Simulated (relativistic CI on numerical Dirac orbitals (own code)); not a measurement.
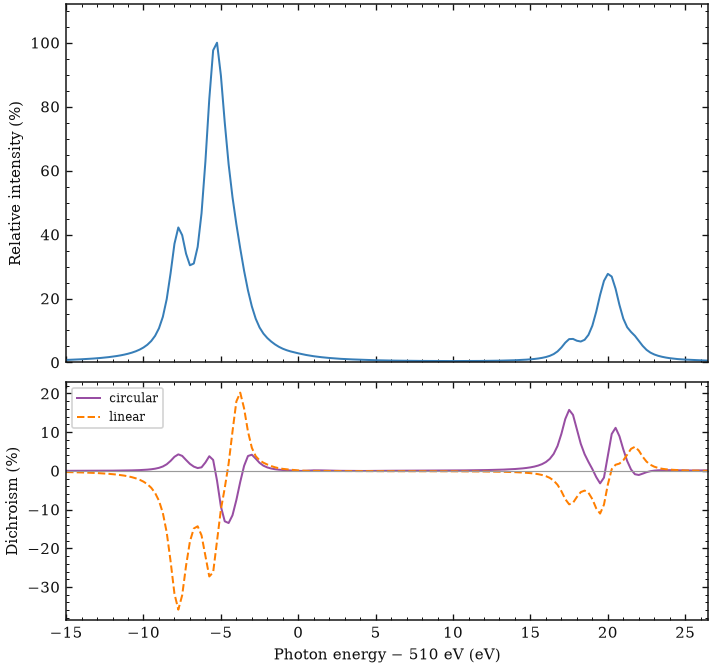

M₂,₃ X-ray absorption of Rh⁴⁺, [Kr] 4d⁵, in a field of D4h symmetry with 10Dq = 24,450, Ds = 430, Dt = −470 cm⁻¹. Multiplet model: relativistic Dirac–Coulomb–Breit theory, one configuration a step, Slater integrals scaled by 0.7, 300 K, Voigt broadening (Lorentzian 1.2 eV, Gaussian 0.4 eV full widths), computed with a radial Dirac CI code. Dichroism is for the ground state at zero temperature, magnetised by an exchange field of 10 meV on Sz (linear: z less the mean of x and y).

> What does the spectrum show?

The main maxima lie at 502.3 eV (42), 504.7 eV (100), 527.6 eV (7) and 530.1 eV (28), heights in % of the largest; the centroid is at 509.5 eV. The lower edge holds 0.80 of the intensity (branching ratio, edges parted at 521 eV), and the core spin-orbit splitting of the orbitals is 25.3 eV. The ground state has S = 0.54. The circular dichroism (Δm = −1 less Δm = +1) is largest at 527.5 eV, 16 % of the isotropic maximum; its integrals over the lower and upper edge are −0.001 and 0.029 of the sum over the three polarisations. The magnetised ground state has ⟨Lz⟩ = 0.33 and ⟨Sz⟩ = −0.35.

Known limits: free-ion energies, so absolute edge positions are off by a few eV from solids.
